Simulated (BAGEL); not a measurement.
# [HSO2]− (SMILES O=[SH][O-]): HF/STO-3G (density fitting with qzvpp-jkfit)

What is the vertical ionisation energy of [HSO2]− at HF/STO-3G (density fitting with qzvpp-jkfit)? 

The calculation is run with BAGEL 1.2.2.

7 further runs of the same task are left out: 4 that didn't finish, 3 set aside as unsound or not needed.

### Step 1. The system as given

[HSO2]− has 4 atoms, charge -1, and is taken as a singlet. As SMILES, `O=[SH][O-]`. Geometry: relaxed at GFN2-xTB.

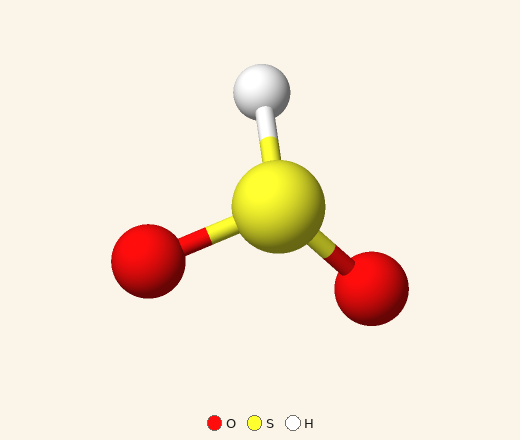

The structure, seen from a chosen angle (oxygen red, sulfur yellow, hydrogen white).

### Step 2. The energy at HF/STO-3G (density fitting with qzvpp-jkfit)

The input, calc.json:

```json
{ "bagel" : [

{
  "title" : "molecule",
  "basis" : "sto-3g",
  "df_basis" : "qzvpp-jkfit",
  "angstrom" : true,
  "geometry" : [
    { "atom" : "O", "xyz" : [      -1.198220,       0.078790,       0.730410 ] },
    { "atom" : "S", "xyz" : [      -0.199070,      -0.294820,      -0.302710 ] },
    { "atom" : "O", "xyz" : [       1.007500,      -0.941190,       0.274450 ] },
    { "atom" : "H", "xyz" : [       0.389790,       1.157220,      -0.702150 ] }
  ]
},

{ "title" : "hf", "charge" : -1 },

{ "title" : "print", "file" : "orbitals.molden", "orbitals" : true }

]}
```

Started as:

```
$ BAGEL_NUM_THREADS=1 BAGEL calc.json > calc.out
```

What it wrote:

```text
* using 1 threads per process

  ===============================================================
  ===============================================================

  *** Geometry ***

  { "atom" : "O", "xyz" : [     -2.264308,      0.148892,      1.380275 ] },
  { "atom" : "S", "xyz" : [     -0.376188,     -0.557129,     -0.572039 ] },
  { "atom" : "O", "xyz" : [      1.903899,     -1.778591,      0.518635 ] },
  { "atom" : "H", "xyz" : [      0.736596,      2.186829,     -1.326871 ] },

  Number of auxiliary basis functions:      300

  Since a DF basis is specified, we compute 2- and 3-index integrals:
    o Being stored without compression. Storage requirement is 0.001 GB

  Number of basis functions:       20
  Number of electrons      :       33

    * METHOD: MOLECULE                             0.03

  *** RHF ***

  === Nuclear Repulsion ===
   113.6778885785

      * DIIS with orbital gradients will be used.

  === RHF iteration (sto-3g) ===
      0       -540.78760913          0.03339938           0.00
      1       -540.95430697          0.01163294           0.00
      2       -540.97647320          0.00242197           0.00
      3       -540.97888457          0.00052336           0.00
      4       -540.97900382          0.00013498           0.00
      5       -540.97900914          0.00001768           0.00
      6       -540.97900925          0.00000599           0.00
      7       -540.97900926          0.00000244           0.00
      8       -540.97900927          0.00000056           0.00
      9       -540.97900927          0.00000013           0.00
     10       -540.97900927          0.00000005           0.00
     11       -540.97900927          0.00000002           0.00
     12       -540.97900927          0.00000000           0.00
    * SCF iteration converged.

    * Permanent dipole moment:
           (    0.305454,     0.305973,     0.790616) a.u.

    * METHOD: HF                                   0.04

    * METHOD: PRINT                                0.00

  ===============================================================
```

Run time: 0.24 s. Hardware: 1 thread of AMD EPYC 9R45 (Zen 5), shared host.

### Step 3. Doublet neutral HSO2 at the same level

The input, calc.json:

```json
{ "bagel" : [

{
  "title" : "molecule",
  "basis" : "sto-3g",
  "df_basis" : "qzvpp-jkfit",
  "angstrom" : true,
  "geometry" : [
    { "atom" : "O", "xyz" : [   -1.198220,    0.078790,    0.730410 ] },
    { "atom" : "S", "xyz" : [   -0.199070,   -0.294820,   -0.302710 ] },
    { "atom" : "O", "xyz" : [    1.007500,   -0.941190,    0.274450 ] },
    { "atom" : "H", "xyz" : [    0.389790,    1.157220,   -0.702150 ] }
  ]
},
{ "title" : "uhf", "nopen" : 1 },
{ "title" : "print", "file" : "orbitals.molden", "orbitals" : true }

]}
```

Started as:

```
$ BAGEL_NUM_THREADS=1 BAGEL calc.json > calc.out
```

What it wrote:

```text
* using 1 threads per process

  ===============================================================
  ===============================================================

  *** Geometry ***

  { "atom" : "O", "xyz" : [     -2.264308,      0.148892,      1.380275 ] },
  { "atom" : "S", "xyz" : [     -0.376188,     -0.557129,     -0.572039 ] },
  { "atom" : "O", "xyz" : [      1.903899,     -1.778591,      0.518635 ] },
  { "atom" : "H", "xyz" : [      0.736596,      2.186829,     -1.326871 ] },

  Number of auxiliary basis functions:      300

  Since a DF basis is specified, we compute 2- and 3-index integrals:
    o Being stored without compression. Storage requirement is 0.001 GB

  Number of basis functions:       20
  Number of electrons      :       33

    * METHOD: MOLECULE                             0.03

  *** Open-shell HF ***

  === Nuclear Repulsion ===
   113.6778885785

      * DIIS with orbital gradients will be used.

  === UHF iteration (sto-3g) ===
      0       -540.87105059          0.07255286           0.00
      1       -541.06216638          0.03181644           0.00
      2       -541.10009762          0.01130911           0.00
      3       -541.10772726          0.00337033           0.00
      4       -541.11215861          0.00189475           0.00
      5       -541.11354938          0.00144616           0.00
      6       -541.11513366          0.00082137           0.00
      7       -541.11542381          0.00061231           0.00
      8       -541.11568473          0.00036945           0.00
      9       -541.11587373          0.00019402           0.00
     10       -541.11595367          0.00016123           0.00
     11       -541.11603835          0.00015651           0.00
     12       -541.11606719          0.00016856           0.00
     13       -541.11602619          0.00013799           0.00
     14       -541.11604741          0.00013290           0.00
     15       -541.11607754          0.00011508           0.00
     16       -541.11613199          0.00009861           0.00
     17       -541.11620200          0.00006845           0.00
     18       -541.11624051          0.00002466           0.00
     19       -541.11624497          0.00001353           0.00
     20       -541.11624780          0.00000842           0.00
     21       -541.11624908          0.00000551           0.00
     22       -541.11624962          0.00000455           0.00
     23       -541.11624985          0.00000438           0.00
     24       -541.11625004          0.00000448           0.00
     25       -541.11624996          0.00000451           0.00
     26       -541.11625008          0.00000457           0.00
     27       -541.11625008          0.00000478           0.00
     28       -541.11625000          0.00000446           0.00
     29       -541.11624996          0.00000417           0.00
     30       -541.11624995          0.00000393           0.00
     31       -541.11625038          0.00000328           0.00
     32       -541.11625060          0.00000221           0.00
     33       -541.11625073          0.00000115           0.00
     34       -541.11625073          0.00000098           0.00
     35       -541.11625074          0.00000084           0.00
     36       -541.11625074          0.00000055           0.00
     37       -541.11625074          0.00000028           0.00
     38       -541.11625074          0.00000023           0.00
     39       -541.11625074          0.00000020           0.00
     40       -541.11625074          0.00000021           0.00
     41       -541.11625074          0.00000021           0.00
     42       -541.11625074          0.00000018           0.00
     43       -541.11625074          0.00000015           0.00
     44       -541.11625074          0.00000014           0.00
     45       -541.11625074          0.00000011           0.00
     46       -541.11625074          0.00000008           0.00
     47       -541.11625074          0.00000006           0.00
     48       -541.11625074          0.00000006           0.00
     49       -541.11625074          0.00000005           0.00
     50       -541.11625074          0.00000005           0.00
     51       -541.11625074          0.00000005           0.00
     52       -541.11625074          0.00000005           0.00
     53       -541.11625074          0.00000006           0.00
     54       -541.11625074          0.00000005           0.00
     55       -541.11625074          0.00000005           0.00
     56       -541.11625074          0.00000005           0.00
     57       -541.11625074          0.00000005           0.00
     58       -541.11625074          0.00000005           0.00
     59       -541.11625074          0.00000005           0.00
     60       -541.11625074          0.00000005           0.00
     61       -541.11625074          0.00000004           0.00
     62       -541.11625074          0.00000004           0.00
     63       -541.11625074          0.00000003           0.00
     64       -541.11625074          0.00000002           0.00
     65       -541.11625074          0.00000002           0.00
     66       -541.11625074          0.00000002           0.00
     67       -541.11625074          0.00000002           0.00
     68       -541.11625074          0.00000002           0.00
     69       -541.11625074          0.00000002           0.00
     70       -541.11625074          0.00000002           0.00
     71       -541.11625074          0.00000002           0.00
     72       -541.11625074          0.00000002           0.00
     73       -541.11625074          0.00000002           0.00
     74       -541.11625074          0.00000002           0.00
     75       -541.11625074          0.00000002           0.00
     76       -541.11625074          0.00000002           0.00
     77       -541.11625074          0.00000001           0.00
     78       -541.11625074          0.00000001           0.00
     79       -541.11625074          0.00000001           0.00
     80       -541.11625074          0.00000001           0.00
     81       -541.11625074          0.00000001           0.00
     82       -541.11625074          0.00000001           0.00
     83       -541.11625074          0.00000001           0.00
     84       -541.11625074          0.00000001           0.00
     85       -541.11625074          0.00000001           0.00
     86       -541.11625074          0.00000001           0.00
     87       -541.11625074          0.00000001           0.00
     88       -541.11625074          0.00000001           0.00
     89       -541.11625074          0.00000001           0.00
     90       -541.11625074          0.00000001           0.00
     91       -541.11625074          0.00000001           0.00
     92       -541.11625074          0.00000001           0.00
    * SCF iteration converged.

    * S^2 (UHF) is 0.8415

    * Permanent dipole moment:
           (    0.039623,    -0.266876,     0.786857) a.u.

    * METHOD: UHF                                  0.30

    * METHOD: PRINT                                0.00

  ===============================================================
```

Run time: 0.5 s. Hardware: 1 thread of AMD EPYC 9R45 (Zen 5), shared host.

### Step 4. What came out

At HF/STO-3G (density fitting with qzvpp-jkfit):

| quantity | value |
| --- | --- |
| singlet [HSO2]−: total energy | -540.97901 Eh |
| singlet [HSO2]−: HOMO energy | 2.73 eV |
| singlet [HSO2]−: LUMO energy | 16.72 eV |
| singlet [HSO2]−: HOMO–LUMO gap (to an unbound level, set by the basis) | 13.99 eV |
| doublet neutral HSO2: total energy | -541.11625 Eh |
| doublet neutral HSO2: dipole moment | 2.11 D |
| doublet neutral HSO2: ⟨S²⟩ | 0.842 |
| vertical detachment energy (to the doublet neutral) | -3.735 eV |

The species is unbound against losing an electron at this level, by 3.73 eV (−360 kJ/mol); missing correlation or diffuse functions can give that sign where the real anion is bound. In a minimal basis such a difference can be off by several eV, whatever the method. The HOMO (singlet [HSO2]−) lies at positive energy, 2.73 eV: the electron is unbound at this level or held by a compact basis; values depend on the basis.
